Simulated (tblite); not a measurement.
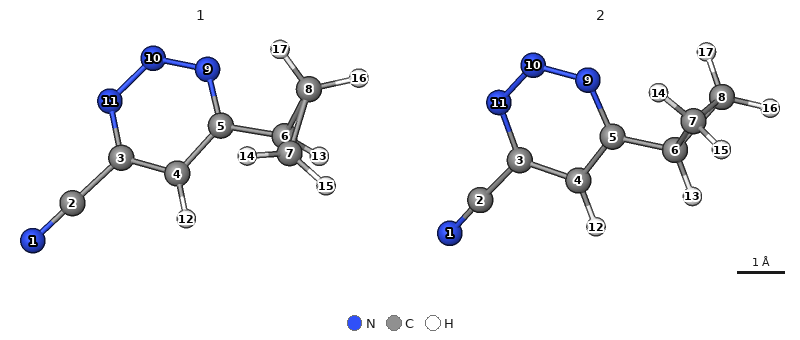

Two geometries of C7H6N4, drawn at one scale. One is the start of a relaxation, the other its converged end. Style: ball-and-stick. Shown from a free direction.

Level of theory: tblite 0.8.0, GFN2-xTB geometry optimisation, gas phase. 

Which one is relaxed?

Answer. Structure 2 is the relaxed one. The largest move after the best rigid fit is that of N10, 1.44 Å. Largest moves by element: N 1.44 Å, H 1.38 Å, C 0.74 Å. Some distances before and after: C5–C6 1.515 → 1.460 Å, N9–N10 1.311 → 1.286 Å, N1–C2 1.167 → 1.144 Å, N10–N11 1.302 → 1.282 Å. Among the angles between lasting bonds that change: C6–C8–H17 119.3° → 116.5°, C4–C3–N11 123.3° → 121.1°. Among other motions, torsion angles change about C5–C6 by about 85°. After 122 geometry steps the energy has fallen by 0.329 eV.
